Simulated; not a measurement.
**Ru: a changed input and its effect**

System: Ru (P6₃/mmc, 2 atoms in the cell).
Method of the first run: DFT, BLYP, plane waves (420 eV) with PAW, scalar-relativistic, spin-polarised.

Text and figures count atoms from 1; the logs count them from 0 in places.

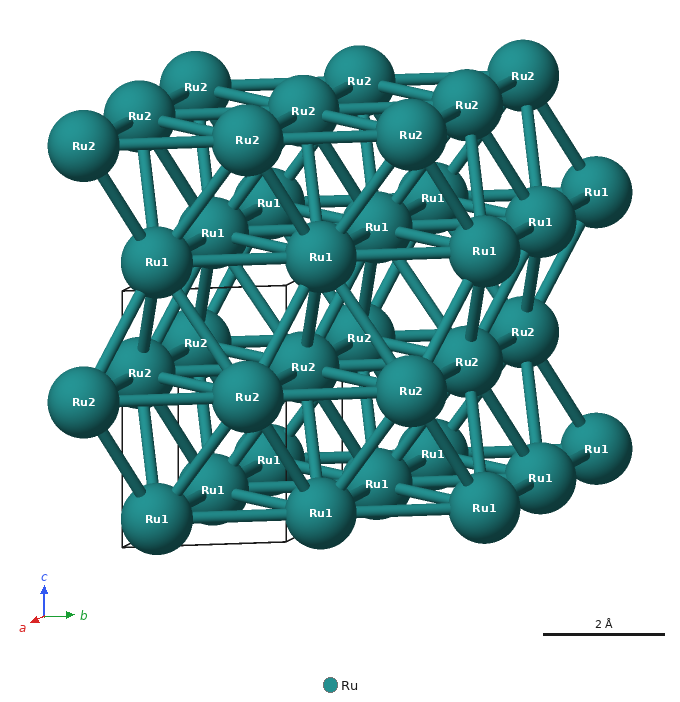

**Figure 1.** The structure as given in the input (ball-and-stick view of the cell of the calculation, repeated 3 × 3 × 2, seen slightly off an axis; atoms are numbered from 1 in the order of the input).

The input, the first run:
```yaml
crystal:
  lattice:
    - [2.7685637282, 0.0, 0.0]
    - [-1.3842818641, 2.3976465207, 0.0]
    - [0.0, 0.0, 4.3443274367]
  atoms:
    - { symbol: Ru, position: [0.3333333333, 0.6666666667, 0.25], spin: 1.0 }
    - { symbol: Ru, position: [0.6666666667, 0.3333333333, 0.75], spin: 1.0 }
hamiltonian:
  xc: blyp
  pseudopotentials:
    kind: paw
    paw:
      Ru: "pseudopotentials/Ru.paw"
basis:
  ecutwfc: 420
  fft_grid_basis: typed
kpoints:
  mp_grid: { grid: [21, 21, 12], shift: [0, 0, 0] }
magnetization:
  spin_polarized: true
scf:
  occupations: { method: fermi_dirac, width: 0.05 }
```

Hardware: 4 threads of an Arm (aarch64) CPU, shared host.

Output, shortened to warnings, some set-up lines, iterations and results (the first run):
```
WARN: the starting moments were not kept: the SCF closed with an absolute magnetisation of 1.2e-6 μB, where they sum to 2 μB in size (2 sites). That is at most 0.1 of that sum. Measured as dr2_m measures the in/out step, that magnetisation stands 3.6e-13 eV from none, at or under the dr2_threshold of 1.0e-7 eV: it is no larger than a step whose dr2_m would equal this threshold. The system may …
Basis set: ecut = 420 eV, 579 PW (Γ), exchange–correlation on 40×40×60 points (8 copies of the dense FFT grid, shifted against one another)
Symmetry: 24 space group operations
k-points: 336 of 5292
Initial density: superposition of atomic densities (chi_scale 0.1, normalization cell)
[...]
SCF iter   1: F=—  HF=-11786.903110 eV  |F-HF|=—  |Δ(HF+E_count)|=         —  Δρ=9.40e-2 (↑9.40e-2 ↓3.80e-2)  dr2=3.26e0  dr2_m=6.09e-1  M=0.138 μB ∫|m|=0.138 μB  β_m=0.30  …
SCF iter   2: F=—  HF=-11785.585755 eV  |F-HF|=—  |Δ(HF+E_count)|=    1.32e0  Δρ=6.39e-2 (↑6.39e-2 ↓2.66e-2)  dr2=1.39e0  dr2_m=3.09e-1  M=0.113 μB ∫|m|=0.113 μB  β_m=0.59  …
SCF iter   3: F=—  HF=-11784.890067 eV  |F-HF|=—  |Δ(HF+E_count)|=   6.96e-1  Δρ=6.21e-3 (↑6.06e-3 ↓6.21e-3)  dr2=6.71e-3  dr2_m=5.74e-3  M=0.021 μB ∫|m|=0.023 μB  β_m=0.79  …
SCF iter   4: F=—  HF=-11784.886393 eV  |F-HF|=—  |Δ(HF+E_count)|=   3.67e-3  Δρ=4.91e-4 (↑4.14e-4 ↓4.91e-4)  dr2=1.11e-4  dr2_m=2.67e-6  M=-0.000 μB ∫|m|=0.001 μB  β_m=0.79  …
SCF iter   5: F=—  HF=-11784.886438 eV  |F-HF|=—  |Δ(HF+E_count)|=   4.52e-5  Δρ=2.07e-4 (↑1.59e-4 ↓2.07e-4)  dr2=3.63e-5  dr2_m=2.72e-7  M=0.000 μB ∫|m|=0.000 μB  β_m=0.84  …
SCF iter   6: F=—  HF=-11784.886436 eV  |F-HF|=—  |Δ(HF+E_count)|=   1.88e-6  Δρ=5.18e-5 (↑4.84e-5 ↓5.18e-5)  dr2=2.54e-6  dr2_m=2.75e-8  M=0.000 μB ∫|m|=0.000 μB  β_m=0.92  …
SCF iter   7: F=—  HF=-11784.886436 eV  |F-HF|=—  |Δ(HF+E_count)|=   6.28e-7  Δρ=1.18e-5 (↑1.00e-5 ↓1.18e-5)  dr2=1.14e-7  dr2_m=1.32e-9  M=0.000 μB ∫|m|=0.000 μB  β_m=0.85  …
SCF iter   8: F=—  HF=-11784.886436 eV  |F-HF|=—  |Δ(HF+E_count)|=   4.94e-8  Δρ=1.89e-6 (↑1.31e-6 ↓1.89e-6)  dr2=2.18e-9  dr2_m=6.77e-11  M=0.000 μB ∫|m|=0.000 μB  β_m=0.93  …
SCF iter   9: F=-11784.886436 eV  HF=-11784.886436 eV  |F-HF|=3.64e-11  |Δ(HF+E_count)|=   2.03e-9  Δρ=2.45e-7 (↑2.45e-7 ↓1.93e-7)  dr2=4.36e-11  dr2_m=8.68e-13  M=0.000 μB …
SCF 1 converged in 9 iterations: F = -11784.886436 eV  dr2 = 4.36e-11
WARN: the starting moments were not kept: the SCF closed with an absolute magnetisation of 1.2e-6 μB, where they sum to 2 μB in size (2 sites). That is at most 0.1 of that sum. Measured as dr2_m measures the in/out step, that magnetisation stands 3.6e-13 eV from none, at or under the dr2_threshold …
SCF converged after 9 iterations
Magnetization: 0.0000 μB (16.0000 up, 16.0000 down)
Absolute magnetization: 0.0000 μB (∫|ρ↑−ρ↓|, with the PAW one-centre terms)
Spin contamination: 0.0000 ħ² per cell (⟨S²⟩ above its minimum at these occupations)
Per-site moments (μB) at R_I (Å): [(4.6371427396128547e-7, 1.1124718094349724), (4.637142742193262e-7, 1.1124718094349724)]
Free energy (F): -11784.886436 eV
Harris-Foulkes:  -11784.886436 eV  (|F-HF|=3.64e-11)
Internal energy: -11784.870463 eV  (E = F + TS)
E sigma→0 (E₀):  -11784.878450 eV
Entropy (-TS):   -0.015972 eV (-7.986 meV/atom)
Fermi energy:    22.352378 eV
--- Per-component energies (eV) ---
  E_band       = -137.100627
  E_kinetic    = 1027.124653
  E_local      = -2650.209487  (includes V_loc(G=0)·N_el)
  E_nonlocal   = 686.605064
  E_hartree    = 854.432526
  E_xc         = -373.606993
  E_vxc        = -468.200216  (∫ρ·V_xc dr)
  E_paw        = -6956.154825  (= ΣΔE_a)
  E_vpaw       = -441.285610  (= ΣTr[D̂ρ^β])
[...]
```

For the second run the input was changed thus:
```diff
-    - [2.7685637282, 0.0, 0.0]
-    - [-1.3842818641, 2.3976465207, 0.0]
-    - [0.0, 0.0, 4.3443274367]
+    - [2.7685637256, 0.0, 0.0]
+    - [-1.3842818628, 2.3976465184, 0.0]
+    - [0.0, 0.0, 4.3443274268]
-  mp_grid: { grid: [21, 21, 12], shift: [0, 0, 0] }
+  mp_grid: { grid: [7, 7, 4], shift: [0, 0, 0] }
-  occupations: { method: fermi_dirac, width: 0.05 }
+  occupations: { method: fermi_dirac, width: 0.1 }
```

What does this change do to the results?

The energy of the second run (smearing taken to zero) is 19.5 meV per atom higher, the joint effect of these numerical settings. The SCF takes 10 iterations against 9. The irreducible k-points go from 336 to 24.

Output, shortened to warnings, some set-up lines, iterations and results (the second run):
```
WARN: the starting moments were not kept: the SCF closed with an absolute magnetisation of 4.4e-7 μB, where they sum to 2 μB in size (2 sites). That is at most 0.1 of that sum. Measured as dr2_m measures the in/out step, that magnetisation stands 5.7e-14 eV from none, at or under the dr2_threshold of 1.0e-7 eV: it is no larger than a step whose dr2_m would equal this threshold. The system may …
Basis set: ecut = 420 eV, 579 PW (Γ), exchange–correlation on 40×40×60 points (8 copies of the dense FFT grid, shifted against one another)
Symmetry: 24 space group operations
k-points: 24 of 196
Initial density: superposition of atomic densities (chi_scale 0.1, normalization cell)
[...]
SCF iter   1: F=—  HF=-11786.850230 eV  |F-HF|=—  |Δ(HF+E_count)|=         —  Δρ=9.08e-2 (↑9.08e-2 ↓3.72e-2)  dr2=3.21e0  dr2_m=5.31e-1  M=0.259 μB ∫|m|=0.259 μB  β_m=0.30  …
SCF iter   2: F=—  HF=-11785.557010 eV  |F-HF|=—  |Δ(HF+E_count)|=    1.29e0  Δρ=6.17e-2 (↑6.17e-2 ↓2.59e-2)  dr2=1.35e0  dr2_m=2.78e-1  M=0.212 μB ∫|m|=0.212 μB  β_m=0.59  …
SCF iter   3: F=—  HF=-11784.885328 eV  |F-HF|=—  |Δ(HF+E_count)|=   6.72e-1  Δρ=7.46e-3 (↑7.46e-3 ↓7.16e-3)  dr2=6.97e-3  dr2_m=1.00e-2  M=0.050 μB ∫|m|=0.052 μB  β_m=0.80  …
SCF iter   4: F=—  HF=-11784.882146 eV  |F-HF|=—  |Δ(HF+E_count)|=   3.18e-3  Δρ=5.84e-4 (↑5.84e-4 ↓5.63e-4)  dr2=1.48e-4  dr2_m=5.83e-6  M=0.001 μB ∫|m|=0.002 μB  β_m=0.81  …
SCF iter   5: F=—  HF=-11784.882168 eV  |F-HF|=—  |Δ(HF+E_count)|=   2.17e-5  Δρ=2.73e-4 (↑9.95e-5 ↓2.73e-4)  dr2=3.28e-5  dr2_m=3.20e-6  M=0.001 μB ∫|m|=0.002 μB  β_m=0.90  …
SCF iter   6: F=—  HF=-11784.882164 eV  |F-HF|=—  |Δ(HF+E_count)|=   3.18e-6  Δρ=4.66e-5 (↑2.98e-5 ↓4.66e-5)  dr2=3.11e-7  dr2_m=2.90e-7  M=0.000 μB ∫|m|=0.001 μB  β_m=0.91  …
SCF iter   7: F=—  HF=-11784.882165 eV  |F-HF|=—  |Δ(HF+E_count)|=   3.64e-7  Δρ=1.27e-5 (↑9.75e-6 ↓1.27e-5)  dr2=1.23e-8  dr2_m=2.60e-8  M=0.000 μB ∫|m|=0.000 μB  β_m=0.86  …
SCF iter   8: F=—  HF=-11784.882165 eV  |F-HF|=—  |Δ(HF+E_count)|=   1.81e-8  Δρ=2.57e-6 (↑2.23e-6 ↓2.57e-6)  dr2=1.38e-10  dr2_m=1.43e-9  M=0.000 μB ∫|m|=0.000 μB  β_m=0.93  …
SCF iter   9: F=—  HF=-11784.882165 eV  |F-HF|=—  |Δ(HF+E_count)|=   1.16e-9  Δρ=4.71e-7 (↑4.71e-7 ↓2.62e-7)  dr2=1.45e-10  dr2_m=5.11e-12  M=0.000 μB ∫|m|=0.000 μB  β_m=0.89 …
SCF iter  10: F=-11784.882165 eV  HF=-11784.882165 eV  |F-HF|=0.00e0  |Δ(HF+E_count)|=  3.64e-11  Δρ=7.98e-8 (↑7.98e-8 ↓5.05e-8)  dr2=3.69e-12  dr2_m=1.57e-13  M=0.000 μB …
SCF 1 converged in 10 iterations: F = -11784.882165 eV  dr2 = 3.69e-12
WARN: the starting moments were not kept: the SCF closed with an absolute magnetisation of 4.4e-7 μB, where they sum to 2 μB in size (2 sites). That is at most 0.1 of that sum. Measured as dr2_m measures the in/out step, that magnetisation stands 5.7e-14 eV from none, at or under the dr2_threshold …
SCF converged after 10 iterations
Magnetization: 0.0000 μB (16.0000 up, 16.0000 down)
Absolute magnetization: 0.0000 μB (∫|ρ↑−ρ↓|, with the PAW one-centre terms)
Spin contamination: 0.0000 ħ² per cell (⟨S²⟩ above its minimum at these occupations)
Per-site moments (μB) at R_I (Å): [(1.7155665583732785e-7, 1.1124718074194475), (1.7155665568502458e-7, 1.1124718074194475)]
Free energy (F): -11784.882165 eV
Harris-Foulkes:  -11784.882165 eV  (|F-HF|=0.00e0)
Internal energy: -11784.796678 eV  (E = F + TS)
E sigma→0 (E₀):  -11784.839421 eV
Entropy (-TS):   -0.085487 eV (-42.743 meV/atom)
Fermi energy:    22.386305 eV
--- Per-component energies (eV) ---
  E_band       = -136.433767
  E_kinetic    = 1027.517394
  E_local      = -2651.312360  (includes V_loc(G=0)·N_el)
  E_nonlocal   = 686.885215
  E_hartree    = 855.102933
  E_xc         = -373.645448
  E_vxc        = -468.246485  (∫ρ·V_xc dr)
  E_paw        = -6956.283005  (= ΣΔE_a)
  E_vpaw       = -441.483081  (= ΣTr[D̂ρ^β])
[...]
```

The two runs side by side:

```tsv
quantity	the first run	the second run
outcome	converged	converged
free energy per atom (eV)	−5892.4432	−5892.4411
energy per atom, smearing taken to zero (eV)	−5892.4392	−5892.4197
net moment of the cell (μB)	0.00	0.00
absolute moment of the cell (μB)	0.00	0.00
SCF iterations	9	10
irreducible k-points	336	24
plane waves at Γ	579	579
wall time (shared host)	7.4 s	0.86 s
```

For both runs: Warnings: starting moments were lost or changed.
